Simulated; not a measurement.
# Na2N: a trial structure relaxed, part 2 of 2

Where does this trial cell of Na2N go when cell and atoms are let free?

DFT PBE, scalar-relativistic, plane waves, PAW.

### 5 Relaxation on the finer mesh

The end of the coarse run is made exact in the group found at a tolerance of 0.06 Å and reduced to its primitive cell.

Contents of input.yaml:

```yaml
crystal:
  lattice:
    - [-1.6842988909, 1.6842988909, 3.8662448466]
    - [1.6842988909, -1.6842988909, 3.8662448466]
    - [1.6842988909, 1.6842988909, -3.8662448466]
  atoms:
    - { symbol: Na, position: [0.8487910976, 0.8487910976, 0.0] }
    - { symbol: Na, position: [0.1512089024, 0.1512089024, 0.0] }
    - { symbol: "N", position: [0.5, 0.5, 0.0], spin: 1.04 }
basis:
  ecutwfc: 420
kpoints:
  mp_grid: { grid: [20, 20, 20] }
hamiltonian:
  xc: pbe
scf:
  occupations: { method: gaussian, width: 0.1 }
output:
  forces: true
  stress: true
  eigenvalues: true
  populations: true
  write_density: true
  write_potential: true
  elf: true
  volumetric_format: npy
magnetization:
  spin_polarized: true
relax:
  adjacent_minimum: "off"
  f_tol: 0.01
  max_steps: 80
  cell: { stress_tol: 0.05 }
```

Started as:

```
$ dft run input.yaml --threads 1 --pin off --max-ram 2560MiB --backend cpu --events-out ev --progress --plain --runs-dir out
```

What it wrote, cut to the lines that bear on the results:

```text
Warning: RAYON_NUM_THREADS=1 ignored (pool sized by the plan → 1); use --threads N
[...]
Pseudopotentials: kind: paw
Pseudopotential: Na, paw, valence charge 9, recommended cutoff 420 eV (normal), Na.paw
Pseudopotential: N, paw, valence charge 5, recommended cutoff 420 eV (normal), N.paw
Functional definition: PBE
[...]
Crystal: 3 atoms, lattice volume = 43.872 Å³
Basis set: ecut = 420 eV, 849 PW (Γ), exchange–correlation on 64×64×64 points (8 copies of the dense FFT grid, shifted against one another)
Bands: 17, of which v1, the nominal top of the filled ones, is band 12 counted from 1 (11 counted from 0)
Symmetry: 16 space group operations
Space group: I4/mmm (ITA 139), of the structure as read, at distance tolerance 3.5e-5 Å
Magnetic group: BNS 139.531 (UNI 1191), of the structure as read, at distance tolerance 3.5e-5 Å
k-points: 641 of 8000
[...]
Starting moments: Σ|m| = 1.04 μB on 1 of 3 sites
[...]
--- Relaxed structure (3 steps of the walk, 3 accepted, 1 SCFs on fresh bases) ---
  F+E_penalty+E_count = -3354.88155234 eV   max|allowed force component| = 2.570e-3 eV/Å   (the final SCF, on the basis selected at the relaxed cell)
  cell:  # Å, volume = 44.1864 Å³
    - [-1.6837556406147298, 1.6837556406147298, 3.8964664975363554]
    - [1.6837556406147298, -1.6837556406147298, 3.8964664975363554]
    - [1.6837556406147298, 1.6837556406147298, -3.8964664975363554]
  atoms:
    - { symbol: Na, position: [0.8496678571810877, 0.8496678571810877, -9.231064647064016e-36] }
    - { symbol: Na, position: [0.1503321428189122, 0.1503321428189122, -1.0124393483876661e-35] }
    - { symbol: N, position: [0.49999999999999994, 0.49999999999999994, 1.9355458130940673e-35] }
--- Löwdin populations: 3 sites ---
  site symbol       q [e]    m [muB]
     0     Na      8.3704    -0.0361
     1     Na      8.3704    -0.0361
     2      N      6.1386     1.0808
  spilling = 0.005243 (of n_electrons = 23.000000)
```

Wall time 7.4 min (1 thread of Arm Neoverse N1, shared host); peak memory 0.99 GiB.

Relaxation path:

```csv
step,E - E(step 1) (eV/cell),largest force component (eV/Å),pressure (GPa),volume (Å³)
1,0.0000,0.0025,0.24,43.87
2,-0.0001,0.0008,0.12,44.02
3,-0.0001,0.0027,-0.02,44.19
4,-0.0005,0.0026,0.00,44.19
```

Step 1 is the start. Step 4 repeats the geometry before it on a plane-wave basis chosen anew for that cell, so its energy need not be comparable with the rows above.

Lengths and angles in the start's conventional setting:

|  | before | after | change |
| --- | --- | --- | --- |
| a (Å) | 3.369 | 3.368 | 0.0 % |
| b (Å) | 3.369 | 3.368 | 0.0 % |
| c (Å) | 7.732 | 7.793 | +0.8 % |
| volume (Å³/atom) | 14.62 | 14.73 | +0.7 % |
| shortest distance (Å) | 2.338 | 2.343 | +0.2 % |
| space group (0.01 Å) | I4/mmm | I4/mmm | same |

Forces and stress were held to the start's 16 operations: a distortion of lower symmetry was not tested.

Site by site:

```tsv
atom	moment in the atom's sphere (μB)	Löwdin electrons
Na1	0.00	8.37
Na2	0.00	8.37
N3	0.94	6.14
```

Axes a, b and c in the maps are those of this run's conventional cell (a, b, c = 3.368, 3.368, 7.793 Å).

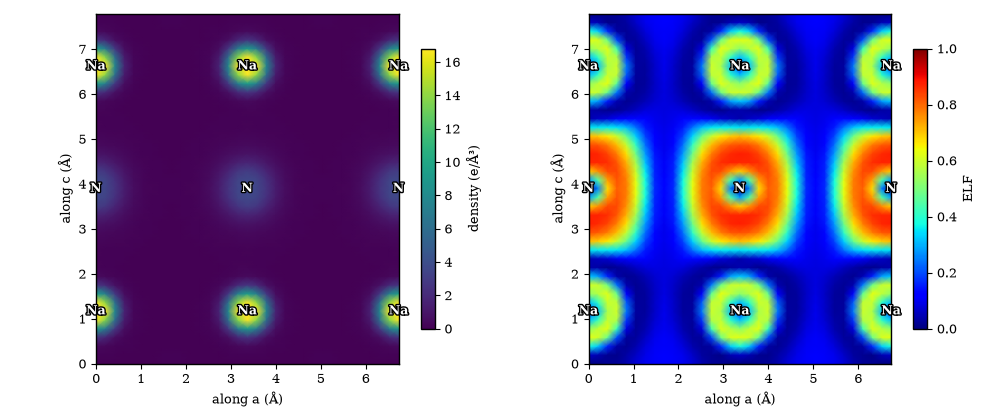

Density (left) and ELF (right) in a lattice plane of the grid's cell (edges 3.37 and 7.79 Å, at 0.000 of the third edge), which holds Na and N. Only atoms in the plane are labelled; the density scale stops at 16.81 e/Å³. Both are smooth fields of the valence electrons: close to the nuclei they are not physical.

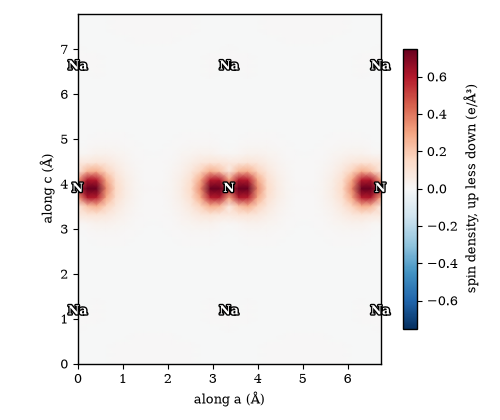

Spin density in a lattice plane of the grid's cell (edges 3.37 and 7.79 Å, at 0.000 of the third edge), which holds Na and N.

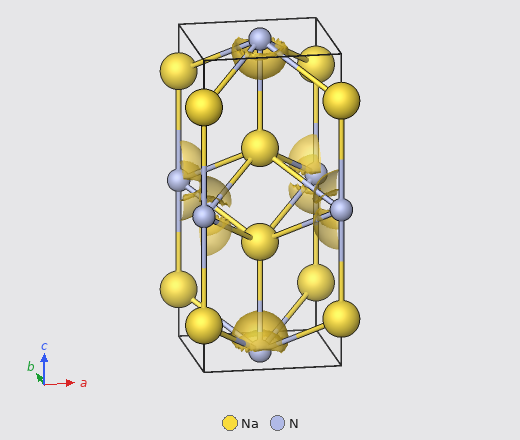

Surface of ELF = 0.82, drawn in one cell.

Outside the cores ELF peaks at 0.88 in the shell around N, 0.8 Å from N.

### 6 Changed: preconditioner ldos

Contents of input.yaml:

```yaml
crystal:
  lattice:
    - [-1.6837556406, 1.6837556406, 3.8964664975]
    - [1.6837556406, -1.6837556406, 3.8964664975]
    - [1.6837556406, 1.6837556406, -3.8964664975]
  atoms:
    - { symbol: Na, position: [0.8496678572, 0.8496678572, 0.0] }
    - { symbol: Na, position: [0.1503321428, 0.1503321428, 0.0] }
    - { symbol: "N", position: [0.5, 0.5, 0.0], spin: 1.04 }
basis:
  ecutwfc: 420
kpoints:
  mp_grid: { grid: [20, 20, 20] }
hamiltonian:
  xc: pbe
scf:
  occupations: { method: gaussian, width: 0.1 }
  mixing: { preconditioner: ldos }
output:
  forces: true
  eigenvalues: true
  stress: true
magnetization:
  spin_polarized: true
```

Started as:

```
$ dft run input.yaml --threads 1 --pin off --max-ram 2560MiB --backend cpu --events-out ev --progress --plain --runs-dir out
```

What it wrote, cut to the lines that bear on the results:

```text
Warning: RAYON_NUM_THREADS=1 ignored (pool sized by the plan → 1); use --threads N
[...]
[... 4 set-up lines as earlier in the session ...]
[...]
Crystal: 3 atoms, lattice volume = 44.186 Å³
Basis set: ecut = 420 eV, 857 PW (Γ), exchange–correlation on 64×64×64 points (8 copies of the dense FFT grid, shifted against one another)
Bands: 17, of which v1, the nominal top of the filled ones, is band 12 counted from 1 (11 counted from 0)
[... 2 set-up lines as earlier in the session ...]
Magnetic group: BNS 139.531 (UNI 1191), of the structure as read, at distance tolerance 3.5e-5 Å
k-points: 641 of 8000
[...]
Starting moments: Σ|m| = 1.04 μB on 1 of 3 sites
[...]
Per-site moments (μB) at R_I (Å): [(-0.0029481924644917863, 0.9665108605640166), (-0.0029481924644918093, 0.9665108605640166), (0.943686596203434, 1.094683971835355)]
Free energy (F): -3354.881552 eV
[...]
E sigma→0 (E₀):  -3354.879894 eV
Entropy (-TS):   -0.003316 eV (-1.105 meV/atom)
Fermi energy:    4.620358 eV
[...]
--- Forces (eV/Å), atoms counted from 1 ---
  atom   1  Na    -0.00000000    -0.00000000     0.00256592
  atom   2  Na     0.00000000    -0.00000000    -0.00256592
  atom   3  N      0.00000000     0.00000000    -0.00000000
[...]
--- Stress (GPa, compression-positive) ---
       -0.031623       0.000000       0.000000
        0.000000      -0.031623       0.000000
        0.000000       0.000000       0.048820
  P = ⅓ Tr σ = -0.0048 GPa (-0.048 kbar)
--- Band table (eV; the first three rows and the last of 1282) ---
  k-point 0 ↑: bands = ["-47.1637", "-47.0472", "-19.3636", "-19.0136", "-19.0136", "-18.9566", "-18.9566", "-18.7995", "-7.8856", "3.6634", "4.2487", "4.2487", "5.6404", "12.8989", "14.7767", "15.1340", "16.2789"]
[...]
```

Wall time 1.8 min (1 thread of Arm Neoverse N1, shared host); peak memory 0.93 GiB.

```tsv
run	ending	energy change	pressure (GPa)	gap (eV)	abs. moment (μB)	force (eV/Å)	cycles	time
step 5	converged	0	0.0	0.00	1.09	0.00	-	7.4 min
variant	converged	0.0 meV/atom	0.0	0.00	1.09	0.00	10	1.8 min
```

With the changed mixing the energy agrees within 0.5 meV/atom.

### 7 Outcome

The summary covers parts 1 to 2. Changes of volume or cell count from the first structure of part 1.

| quantity | value |
| --- | --- |
| symmetry at the end (tolerance 0.05 Å) | space group I4/mmm (No. 139) |
| conventional cell | a = 3.368 Å, b = 3.368 Å, c = 7.793 Å, α = 90.00°, β = 90.00°, γ = 90.00° |
| volume | 14.73 Å³/atom |
| energy over the elements (uncorrected; H, N, O, F and Cl as molecules) | +0.65 eV/atom |
| gap on the mesh | none (metal) |
| total moment | 1.00 μB/cell |

The space group I4/mmm (No. 139) is kept, and the volume per atom shrinks by 26.0 % from the first guess. With a positive formation energy it can't be a ground state. No finished test with a distortion of lower symmetry is shown, so the end may be a saddle point. Other magnetic orders were not searched.
